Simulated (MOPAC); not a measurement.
## Run report: C3H10Ge, geometry relaxation (part 1 of 2)

The run: geometry relaxation of C3H10Ge (Ge(iPr)H3), multiplicity 3, SMILES [H][Ge]([H])([H])[CH](C)C. Method and program: PM7-HH, unrestricted, dispersion built in, COSMO solvent ethanol (MOPAC 23.2.5).

The geometry comes from this level: GFN2-xTB.

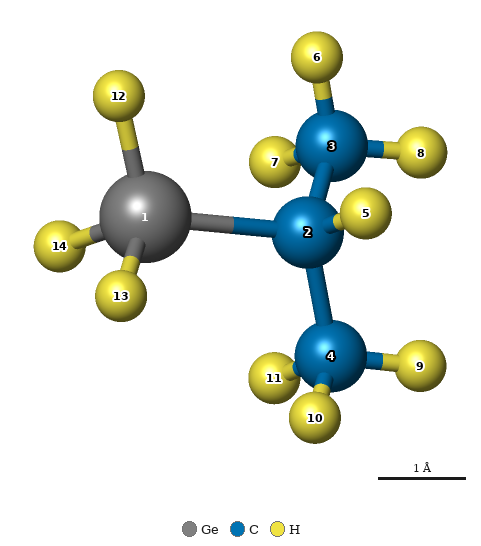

Fig. 1: The structure as given in the input (ball-and-stick view, seen at a tilt; atoms are numbered from 1 in the order of the input). Sticks mark near contacts. Bond lengths as drawn: C–C 1.52 Å, C–Ge 1.99 Å, C–H 1.09 to 1.10 Å and Ge–H 1.50 Å.

The input (input.mop):
```
PM7-HH UHF TRIPLET BFGS EPS=24.9 CYCLES=200 AUX(PRECISION=6) T=10M THREADS=1
job C3H10Ge

Ge  0.18871 1  0.35967 1 -1.68564 1
C   0.18288 1  0.33822 1  0.30455 1
C   0.96831 1 -0.85532 1  0.83241 1
C  -1.24674 1  0.32722 1  0.83325 1
H   0.67167 1  1.25524 1  0.65068 1
H   1.99566 1 -0.83332 1  0.47010 1
H   0.51120 1 -1.78726 1  0.50208 1
H   0.98876 1 -0.85349 1  1.92187 1
H  -1.25644 1  0.34992 1  1.92265 1
H  -1.80015 1  1.19108 1  0.46715 1
H  -1.76449 1 -0.57365 1  0.50674 1
H   1.57849 1  0.35203 1 -2.24364 1
H  -0.50467 1  1.56829 1 -2.23599 1
H  -0.51317 1 -0.83863 1 -2.24621 1
```

File mol.xyz:
```
14
job C3H10Ge
Ge     0.188710     0.359670    -1.685640
C      0.182880     0.338220     0.304550
C      0.968310    -0.855320     0.832410
C     -1.246740     0.327220     0.833250
H      0.671670     1.255240     0.650680
H      1.995660    -0.833320     0.470100
H      0.511200    -1.787260     0.502080
H      0.988760    -0.853490     1.921870
H     -1.256440     0.349920     1.922650
H     -1.800150     1.191080     0.467150
H     -1.764490    -0.573650     0.506740
H      1.578490     0.352030    -2.243640
H     -0.504670     1.568290    -2.235990
H     -0.513170    -0.838630    -2.246210
```

Run on 1 thread of Arm Neoverse N1, 98 GiB of memory available, shared host.

Launch command:
```bash
obabel mol.xyz -omop -xk "PM7-HH UHF TRIPLET BFGS EPS=24.9 CYCLES=200 AUX(PRECISION=6) T=10M THREADS=1" -O input.mop
mopac input.mop
```

The program's output:
```
MOPAC v23.2.5
PM7-HH CALCULATION RESULTS

 *  PM7        - The PM7 Hamiltonian to be used
 *  TRIPLET    - SPIN STATE DEFINED AS A TRIPLET
 *  UHF        - UNRESTRICTED HARTREE-FOCK CALCULATION
 *  EPS=24.9   - USE COSMO IMPLICIT SOLVATION MODEL
 *  BFGS       - USE THE BFGS GEOMETRY OPTIMIZER
 *  THREADS=1  - MULTI-THREADING NOT USED
 *  CYCLES=    - DO A MAXIMUM OF 200 STEPS
 *  AUX        - OUTPUT AUXILIARY INFORMATION
PM7-HH UHF TRIPLET BFGS EPS=24.9 CYCLES=200 AUX(PRECISION=6) T=10M THREADS=1
 job C3H10Ge

   ATOM   CHEMICAL          X               Y               Z
  NUMBER   SYMBOL      (ANGSTROMS)     (ANGSTROMS)     (ANGSTROMS)

     1      Ge          0.18871000  *   0.35967000  *  -1.68564000  *
     2       C          0.18288000  *   0.33822000  *   0.30455000  *
     3       C          0.96831000  *  -0.85532000  *   0.83241000  *
     4       C         -1.24674000  *   0.32722000  *   0.83325000  *
     5       H          0.67167000  *   1.25524000  *   0.65068000  *
     6       H          1.99566000  *  -0.83332000  *   0.47010000  *
     7       H          0.51120000  *  -1.78726000  *   0.50208000  *
     8       H          0.98876000  *  -0.85349000  *   1.92187000  *
     9       H         -1.25644000  *   0.34992000  *   1.92265000  *
    10       H         -1.80015000  *   1.19108000  *   0.46715000  *
    11       H         -1.76449000  *  -0.57365000  *   0.50674000  *
    12       H          1.57849000  *   0.35203000  *  -2.24364000  *
    13       H         -0.50467000  *   1.56829000  *  -2.23599000  *
    14       H         -0.51317000  *  -0.83863000  *  -2.24621000  *

          CARTESIAN COORDINATES

    NO.       ATOM           X           Y           Z

     1        Ge          0.1887      0.3597     -1.6856
     2         C          0.1829      0.3382      0.3046
     3         C          0.9683     -0.8553      0.8324
     4         C         -1.2467      0.3272      0.8333
     5         H          0.6717      1.2552      0.6507
     6         H          1.9957     -0.8333      0.4701
     7         H          0.5112     -1.7873      0.5021
     8         H          0.9888     -0.8535      1.9219
     9         H         -1.2564      0.3499      1.9226
    10         H         -1.8001      1.1911      0.4672
    11         H         -1.7645     -0.5736      0.5067
    12         H          1.5785      0.3520     -2.2436
    13         H         -0.5047      1.5683     -2.2360
    14         H         -0.5132     -0.8386     -2.2462

           Empirical Formula: C3 H10 Ge  =    14 atoms

      MOLECULAR POINT GROUP   :   Cs

 TRIPLET STATE CALCULATION

          UHF CALCULATION, NO. OF ALPHA ELECTRONS =   14
                           NO. OF BETA  ELECTRONS =   12

          Geometry optimization using BFGS
 CYCLE:     1 TIME:   0.020 TIME LEFT: 10.00M  GRAD.:    80.218 HEAT:  62.56376
 CYCLE:     2 TIME:   0.012 TIME LEFT: 10.00M  GRAD.:    64.770 HEAT:  55.84946
 CYCLE:     3 TIME:   0.012 TIME LEFT: 10.00M  GRAD.:    52.637 HEAT:  52.52019
 CYCLE:     4 TIME:   0.012 TIME LEFT: 10.00M  GRAD.:    33.696 HEAT:  50.53385
 CYCLE:     5 TIME:   0.008 TIME LEFT: 10.00M  GRAD.:    29.046 HEAT:  49.90651
 CYCLE:     6 TIME:   0.012 TIME LEFT: 10.00M  GRAD.:    14.585 HEAT:  49.17467
 CYCLE:     7 TIME:   0.012 TIME LEFT: 10.00M  GRAD.:    11.894 HEAT:  48.73174
 CYCLE:     8 TIME:   0.012 TIME LEFT: 10.00M  GRAD.:    11.092 HEAT:  48.40226
 CYCLE:     9 TIME:   0.008 TIME LEFT: 10.00M  GRAD.:     8.794 HEAT:  48.15799
 CYCLE:    10 TIME:   0.020 TIME LEFT: 10.00M  GRAD.:     7.818 HEAT:  47.96356
 TEST ON GRADIENT SATISFIED
                    HOWEVER, A COMPONENT OF GRADIENT IS LARGER THAN  1.00

 CYCLE:    11 TIME:   0.012 TIME LEFT: 10.00M  GRAD.:     3.955 HEAT:  47.90936
 TEST ON GRADIENT SATISFIED
PETERS TEST SATISFIED

 -------------------------------------------------------------------------------
 PM7-HH UHF TRIPLET BFGS EPS=24.9 CYCLES=200 AUX(PRECISION=6) T=10M THREADS=1
 job C3H10Ge

     PETERS TEST WAS SATISFIED IN BFGS OPTIMIZATION
     SCF FIELD WAS ACHIEVED

                              PM7-HH CALCULATION

          FINAL HEAT OF FORMATION =         47.89302 KCAL/MOL =     200.38439 KJ/MOL
          VAN DER WAALS AREA      =        139.07 SQUARE ANGSTROMS

          DIELECTRIC ENERGY       =         -0.04224 EV
          COSMO AREA              =        139.07 SQUARE ANGSTROMS
          COSMO VOLUME            =        135.64 CUBIC ANGSTROMS

          GRADIENT NORM           =          2.52211          =       0.67406 PER ATOM
          IONIZATION POTENTIAL    =          8.028717 EV
          ALPHA SOMO LUMO (EV)    =         -8.029  1.657
          BETA  SOMO LUMO (EV)    =        -11.895 -2.133
          NO. OF ALPHA ELECTRONS  =         14
          NO. OF BETA  ELECTRONS  =         12
          MOLECULAR WEIGHT        =        118.7020         POINT GROUP:  Cs

          MOLECULAR DIMENSIONS (Angstroms)

            Atom       Atom       Distance
            H    13    H     8     5.20408
            H    12    H     9     4.68107
            H     5    H    14     3.19537

          SCF CALCULATIONS        =         17

          WALL-CLOCK TIME         =      0.180 SECONDS
          COMPUTATION TIME        =      0.176 SECONDS

       FINAL  POINT  AND  DERIVATIVES

   PARAMETER     ATOM    TYPE            VALUE        GRADIENT
      1          1 Ge    CARTESIAN X     0.186461      0.878770  KCAL/ANGSTROM
      2          1 Ge    CARTESIAN Y     0.379760      0.773941  KCAL/ANGSTROM
      3          1 Ge    CARTESIAN Z    -2.105331      0.792979  KCAL/ANGSTROM
      4          2  C    CARTESIAN X     0.185944      0.330121  KCAL/ANGSTROM
      5          2  C    CARTESIAN Y     0.344520     -0.356210  KCAL/ANGSTROM
      6          2  C    CARTESIAN Z     0.634268      0.034102  KCAL/ANGSTROM
      7          3  C    CARTESIAN X     0.998380     -0.147380  KCAL/ANGSTROM
      8          3  C    CARTESIAN Y    -0.862856      0.266547  KCAL/ANGSTROM
      9          3  C    CARTESIAN Z     0.832951      0.332851  KCAL/ANGSTROM
     10          4  C    CARTESIAN X    -1.269506     -0.055741  KCAL/ANGSTROM
     11          4  C    CARTESIAN Y     0.327081     -0.436056  KCAL/ANGSTROM
     12          4  C    CARTESIAN Z     0.837023     -0.133908  KCAL/ANGSTROM
     13          5  H    CARTESIAN X     0.676966      0.098965  KCAL/ANGSTROM
     14          5  H    CARTESIAN Y     1.272516     -0.998502  KCAL/ANGSTROM
     15          5  H    CARTESIAN Z     0.379925     -0.845761  KCAL/ANGSTROM
     16          6  H    CARTESIAN X     2.005409      0.251153  KCAL/ANGSTROM
     17          6  H    CARTESIAN Y    -0.760613      0.722405  KCAL/ANGSTROM
     18          6  H    CARTESIAN Z     0.359368     -0.477739  KCAL/ANGSTROM
     19          7  H    CARTESIAN X     0.490762     -0.215985  KCAL/ANGSTROM
     20          7  H    CARTESIAN Y    -1.766221      0.113129  KCAL/ANGSTROM
     21          7  H    CARTESIAN Z     0.412475      0.134840  KCAL/ANGSTROM
     22          8  H    CARTESIAN X     1.141861     -0.105421  KCAL/ANGSTROM
     23          8  H    CARTESIAN Y    -1.034866     -0.001793  KCAL/ANGSTROM
     24          8  H    CARTESIAN Z     1.932913      0.125222  KCAL/ANGSTROM
     25          9  H    CARTESIAN X    -1.488309     -0.131621  KCAL/ANGSTROM
     26          9  H    CARTESIAN Y     0.351187     -0.038512  KCAL/ANGSTROM
     27          9  H    CARTESIAN Z     1.938080      0.133639  KCAL/ANGSTROM
     28         10  H    CARTESIAN X    -1.760050      0.297480  KCAL/ANGSTROM
     29         10  H    CARTESIAN Y     1.213059      0.336920  KCAL/ANGSTROM
     30         10  H    CARTESIAN Z     0.365624     -0.092337  KCAL/ANGSTROM
     31         11  H    CARTESIAN X    -1.732151     -0.653700  KCAL/ANGSTROM
     32         11  H    CARTESIAN Y    -0.603426     -0.231161  KCAL/ANGSTROM
     33         11  H    CARTESIAN Z     0.422590      0.152883  KCAL/ANGSTROM
     34         12  H    CARTESIAN X     1.656359     -0.217804  KCAL/ANGSTROM
     35         12  H    CARTESIAN Y     0.368614     -0.138471  KCAL/ANGSTROM
     36         12  H    CARTESIAN Z    -2.205166     -0.124569  KCAL/ANGSTROM
     37         13  H    CARTESIAN X    -0.550051     -0.200373  KCAL/ANGSTROM
     38         13  H    CARTESIAN Y     1.654774      0.273136  KCAL/ANGSTROM
     39         13  H    CARTESIAN Z    -2.188463     -0.122917  KCAL/ANGSTROM
     40         14  H    CARTESIAN X    -0.554982     -0.128467  KCAL/ANGSTROM
     41         14  H    CARTESIAN Y    -0.895381     -0.285373  KCAL/ANGSTROM
     42         14  H    CARTESIAN Z    -2.083411      0.090711  KCAL/ANGSTROM

   ATOM   CHEMICAL          X               Y               Z
  NUMBER   SYMBOL      (ANGSTROMS)     (ANGSTROMS)     (ANGSTROMS)

     1      Ge          0.18646110  *   0.37975999  *  -2.10533142  *
     2       C          0.18594406  *   0.34451951  *   0.63426809  *
     3       C          0.99838025  *  -0.86285585  *   0.83295094  *
     4       C         -1.26950634  *   0.32708085  *   0.83702307  *
     5       H          0.67696618  *   1.27251628  *   0.37992493  *
     6       H          2.00540894  *  -0.76061286  *   0.35936815  *
     7       H          0.49076189  *  -1.76622135  *   0.41247532  *
     8       H          1.14186051  *  -1.03486614  *   1.93291267  *
     9       H         -1.48830922  *   0.35118686  *   1.93807978  *
    10       H         -1.76005006  *   1.21305850  *   0.36562445  *
    11       H         -1.73215109  *  -0.60342585  *   0.42259044  *
    12       H          1.65635857  *   0.36861416  *  -2.20516640  *
    13       H         -0.55005067  *   1.65477420  *  -2.18846318  *
    14       H         -0.55498213  *  -0.89538054  *  -2.08341054  *

                             CARTESIAN COORDINATES

   1   Ge        0.186461098     0.379759987    -2.105331418
   2    C        0.185944058     0.344519511     0.634268087
   3    C        0.998380250    -0.862855853     0.832950937
   4    C       -1.269506339     0.327080846     0.837023072
   5    H        0.676966184     1.272516284     0.379924932
   6    H        2.005408937    -0.760612862     0.359368145
   7    H        0.490761893    -1.766221350     0.412475321
   8    H        1.141860507    -1.034866144     1.932912668
   9    H       -1.488309225     0.351186864     1.938079783
  10    H       -1.760050064     1.213058504     0.365624449
  11    H       -1.732151087    -0.603425845     0.422590445
  12    H        1.656358566     0.368614162    -2.205166403
  13    H       -0.550050666     1.654774202    -2.188463181
  14    H       -0.554982128    -0.895380540    -2.083410537

           Empirical Formula: C3 H10 Ge  =    14 atoms

      MOLECULAR POINT GROUP   :   Cs

          ALPHA EIGENVALUES
 -27.82451 -24.03185 -19.41693 -17.28624 -15.67886 -15.00271 -14.18590 -13.40235
 -12.45475 -12.24602 -12.13655 -12.04183  -9.23182  -8.02872   1.65694   1.65931
   4.43883   4.53931   4.73852   5.57144   5.57684   5.61621   5.74898   6.30684
   6.73401   6.85751

           BETA EIGENVALUES
 -27.57719 -23.93130 -19.06802 -17.03313 -15.54216 -14.46416 -14.05647 -13.18291
 -12.36432 -12.16096 -12.05770 -11.89517  -2.13275   1.08574   1.66142   1.66512
   4.65627   4.79022   5.02535   5.64727   5.70780   5.75922   5.78951   6.50388
   6.79539   6.91320

              NET ATOMIC CHARGES AND DIPOLE CONTRIBUTIONS
```
